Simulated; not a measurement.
# Single-point calculation of LaC2

The run: single-point calculation of LaC2 (3 atoms in the cell). Method and program: DFT, PBE, plane waves, PAW, no spin polarisation.

The structure was built on a prototype by a generator; it need not be a known phase. Figures and captions count atoms from 1; the log counts them from 0 in places.

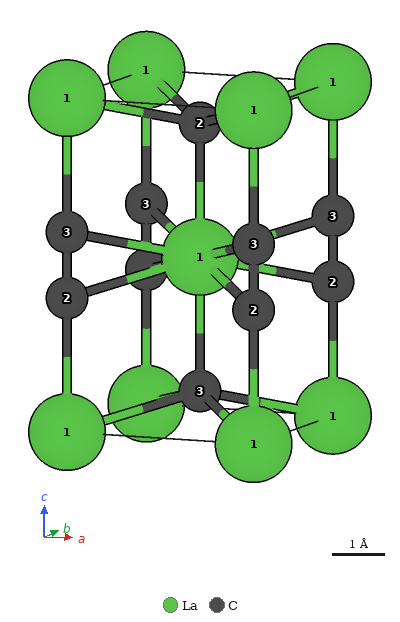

The structure as given in the input (ball-and-stick view of the cell 2 times as large as that of the calculation, set on its symmetry axes, seen slightly off an axis; atoms are numbered from 1 in the order of the input).

## Input file
```yaml
crystal:
  lattice:
    - [-1.968652994014, 1.968652994014, 3.280490163855]
    - [1.968652994014, -1.968652994014, 3.280490163855]
    - [1.968652994014, 1.968652994014, -3.280490163855]
  atoms:
    - { symbol: La, position: [-1.336074017738e-19, -1.336074017738e-19, 3.383154710313e-34] }
    - { symbol: C, position: [0.4013393261933, 0.4013393261933, -2.03779229339e-34] }
    - { symbol: C, position: [0.5986606738067, 0.5986606738067, -1.848093205627e-34] }
basis:
  ecutwfc: 420
  ecutrho_ratio: 4
  precision: f64
kpoints:
  mp_grid: { grid: [8, 8, 8] }
hamiltonian:
  xc: pbe
scf:
  occupations: { method: gaussian, width: 0.05 }
  eigensolver: { kind: davidson }
output:
  forces: true
  stress: true
```

Run as:
```bash
dft run input.yaml --threads 4 --pin off --max-ram 6144MiB --backend cpu --events-out ev --progress --plain --runs-dir out
```

## The program's output
```
Engine: dft, aarch64-unknown-linux-gnu
Pseudopotentials: kind: paw
Pseudopotential: La, paw, valence charge 11, recommended cutoff 420 eV (normal), La.paw
Pseudopotential: C, paw, valence charge 4, recommended cutoff 420 eV (normal), C.paw
Functional definition: PBE
  parameter kappa = 0.804
  parameter beta = 0.06672455060314922
  exchange = pbe_x(kappa = kappa, mu = beta*pi^2/3)
  correlation = pbe_c(beta = beta)
Crystal: 3 atoms, lattice volume = 50.855 Å³
Basis set: ecut = 420 eV, 1007 PW (Γ), exchange–correlation on 60×60×60 points (8 copies of the dense FFT grid, shifted against one another)
Bands: 14, of which v1, the nominal top of the filled ones, is band 10 counted from 1 (9 counted from 0)
Symmetry: 16 space group operations
Space group: I4/mmm (ITA 139), of the structure as read, at distance tolerance 3.7e-5 Å
k-points: 59 of 512
Non-local potential: La, projectors of the file, l = 0: 3, l = 1: 2, l = 2: 2, l = 3: 3
Non-local potential: C, projectors of the file, l = 0: 2, l = 1: 2, l = 2: 1
PAW form: soft (Blöchl's): semilocal exchange-correlation on the pseudo side does not see the compensation charge
PAW one-centre angular grid: La, 590 points (default); XC on 64 Gauss nodes
PAW one-centre angular grid: C, 110 points (default); XC on 64 Gauss nodes
Initial density: superposition of atomic densities (neutral atoms: chi_scale 0, normalization atom), corrected by the library's trained network
Initial wavefunctions: pseudopotential atomic-orbital guess
Functional: x = pbe(κ = 0.804, μ = 0.2195149727645171), c = pbe(β = 0.06672455060314922)
SCF iter   1: F=—  HF=-6752.468515 eV  |F-HF|=—  |Δ(HF+E_count)|=         —  Δρ=2.59e-3  dr2=5.39e-3  ethr=1.77e-3  ⟨swp⟩=5.0  Hψ=4074  notcnv=0
preconditioner: auto → none  [insulator: Δε(μ)=0.063 eV  Ē_g=11.348 eV  σ=0.050 eV  W_gap=0.51  n_scr=14 (ndim 8)  ℏωp=21.5 eV  f_vac=0.000  D(μ)=0.72/eV (n_scr^D=0)  ε∞_Penn≈4.6]
SCF iter   2: F=—  HF=-6752.470733 eV  |F-HF|=—  |Δ(HF+E_count)|=   2.22e-3  Δρ=1.57e-3  dr2=1.40e-3  ethr=2.84e-5  ⟨swp⟩=5.0  Hψ=2880  notcnv=0
iter 3 solved again at ethr=4.74e-7 eV; its pass at ethr=7.36e-6 eV (dr2=9.00e-5 eV) is discarded
SCF iter   3: F=—  HF=-6752.470820 eV  |F-HF|=—  |Δ(HF+E_count)|=   8.67e-5  Δρ=6.33e-4  dr2=9.13e-5  ethr=4.74e-7  ⟨swp⟩=3.4  Hψ=3618  notcnv=0
automatic band count: iteration 3 solves 13 bands in place of 14: the levels show a gap, and the empty bands left out lie too high to hold charge; the band table lists the bands solved (type scf.n_extra_bands for more)
SCF iter   4: F=—  HF=-6752.471241 eV  |F-HF|=—  |Δ(HF+E_count)|=   4.22e-4  Δρ=9.54e-5  dr2=2.35e-6  ethr=4.74e-7  ⟨swp⟩=3.0  Hψ=1607  notcnv=0
SCF iter   5: F=—  HF=-6752.471247 eV  |F-HF|=—  |Δ(HF+E_count)|=   5.20e-6  Δρ=3.26e-5  dr2=3.96e-7  ethr=1.24e-8  ⟨swp⟩=4.5  Hψ=2319  notcnv=0
SCF iter   6: F=—  HF=-6752.471247 eV  |F-HF|=—  |Δ(HF+E_count)|=   1.42e-7  Δρ=1.65e-5  dr2=1.75e-7  ethr=2.08e-9  ⟨swp⟩=4.7  Hψ=2134  notcnv=0  defer=1
SCF iter   7: F=-6752.471247 eV  HF=-6752.471247 eV  |F-HF|=2.95e-8  |Δ(HF+E_count)|=   6.46e-8  Δρ=6.74e-6  dr2=3.41e-8  ethr=9.22e-10  ⟨swp⟩=3.1  Hψ=1429  notcnv=0  defer=1
SCF 1 converged in 7 iterations: F = -6752.471247 eV  dr2 = 3.41e-8
  Residual-converged pass: ⟨swp⟩=4.0  Hψ=2056  notcnv=0  max |occ|·‖R‖ = 6.7e-6 eV (tolerance 6.7e-6 eV)  dr2=2.09e-8  dr2_onsite=1.39e-9  max |Δocc| = 1.3e-8
  greatest PAW one-centre occupation: 0.972 electrons in one spin orbital (limit 2), on the La atom at site 0 (counted from 0), in its partial waves of l = 0
SCF converged after 7 iterations
Free energy (F): -6752.471247 eV
Harris-Foulkes:  -6752.471247 eV  (|F-HF|=2.95e-8)
Internal energy: -6752.470230 eV  (E = F + TS)
E sigma→0 (E₀):  -6752.470739 eV
Entropy (-TS):   -0.001016 eV (-0.339 meV/atom)
Fermi energy:    10.450030 eV
--- Per-component energies (eV) ---
  E_band       = -27.408610
  E_kinetic    = 365.417252
  E_local      = -510.615515  (includes V_loc(G=0)·N_el)
  E_nonlocal   = 151.735650
  E_hartree    = 153.810007
  E_xc         = -234.402946
  E_vxc        = -265.067891  (∫ρ·V_xc dr)
  E_paw        = -5614.531956  (= ΣΔE_a)
  E_vpaw       = -76.498859  (= ΣTr[D̂ρ^β])
  E_aug_tail   = 0.000012  (compensation charges beyond the density's cutoff)
  E_ewald      = -1063.882735
  E_smearing   = -0.001016  (= −TS)
  E_closure    = 0.000000  (closes the sum)
  Σ components = -6752.471247   (vs F -6752.471247, Δ=0.00e0)
--- Forces (eV/Å), atoms counted from 1 ---
  atom   1  La    -0.00000000     0.00000000     0.00000000
  atom   2  C     -0.00000000     0.00000000     0.00793131
  atom   3  C      0.00000000    -0.00000000    -0.00793131
  max |Σ_I F_I| component: 2.78e-17 eV/Å
--- Stress (GPa, compression-positive) ---
        0.828388      -0.000000       0.000000
       -0.000000       0.828388       0.000000
        0.000000       0.000000       0.800057
  P = ⅓ Tr σ = 0.8189 GPa (8.189 kbar)
```

## Summary

- outcome: converged
- space group (tolerance 0.01 Å): I4/mmm (139)
- electrons treated: 19
- free energy: −6752.4712 eV
- Fermi energy: 10.450 eV
- pressure: 0.82 GPa
- largest force (length of the vector): 0.008 eV/Å
- hardware: 4 threads of Arm Neoverse V2, 24 GiB of memory available, shared host
- wall time: 0.76 s (CPU time 2.5 s)
- peak memory: 0.34 GiB

## Notes

Settings chosen away from the usual ones: scf.eigensolver.kind = "davidson", basis.precision = "f64".
